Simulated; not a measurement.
# Where C sits on Co(0001)

C atoms on one face of a Co(0001) slab of four planes, one for every four atoms of the outermost plane. The atoms were relaxed with PBE. Deeper planes are drawn paler.

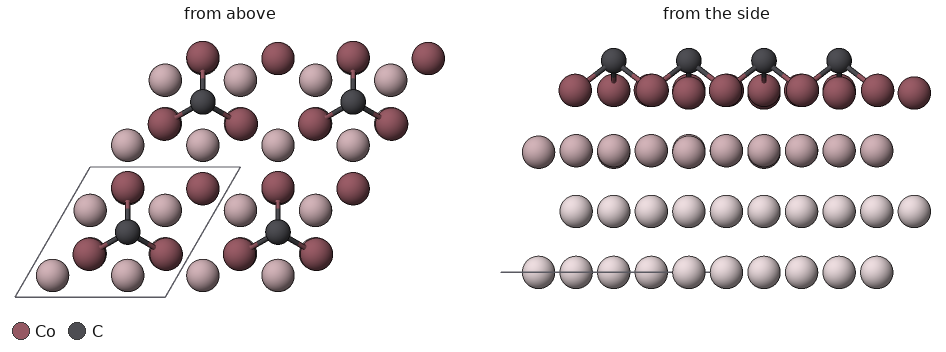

Each C sits in a hollow between three atoms, 1.01 Å above the outermost plane of Co, with C–Co distances of 1.78 Å. No atom of the second plane lies below it, which makes it the fcc hollow. Whether another site would be lower in energy isn't told by this run.

Cost of the run (relaxation of atoms and DOS, PBE, spin-polarised, Co16C, 17 atoms, k-mesh 6×6×1, cutoff 420 eV): 8.9 min of wall time on 4 threads of Arm Neoverse V1, shared host.
